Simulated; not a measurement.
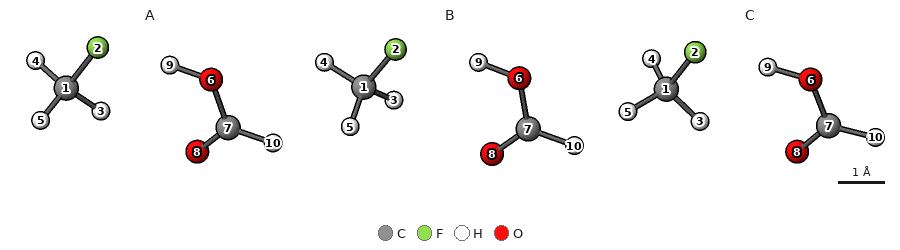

3 geometries from one relaxation of C2H5FO2, in shuffled order. Style: ball-and-stick. Shown at a tilt.

The run prepares the start of a later molecular dynamics calculation, from a guessed geometry.

The calculation used RKS PBE0/6-31G. Settings: no spin polarisation; force threshold 0.02 eV/Å; at most 40 steps.

> Put them in the order of the run, from the start to the converged end.

B, A, C. They are steps 0, 4, 16, at +6.26 kcal/mol, +0.44 kcal/mol relative to the last. The largest move after the best rigid fit is that of H3, 0.75 Å. By element the largest moves are H 0.75 Å, O 0.32 Å, F 0.29 Å, C 0.16 Å. Among the contacts that change: C1–F2 1.373 → 1.454 Å, C7–O8 1.197 → 1.232 Å, O6–C7 1.313 → 1.344 Å, O6–H9 0.979 → 0.995 Å. Over 13 accepted moves (16 points after the start) the energy falls by 6.26 kcal/mol. Largest force component: 2.8 eV/Å at the start, 0.0022 eV/Å at the end. The line search rejected the trial steps at points 8, 11, 12 of the run, counted from 0. The forces were under the threshold at step 13 (counted from 0), but the run went on from there. Cost: 55 s on 1 thread of AMD EPYC 7R43 64-Core Processor (Zen 3), with other jobs on the host, peak memory 0.13 GiB.
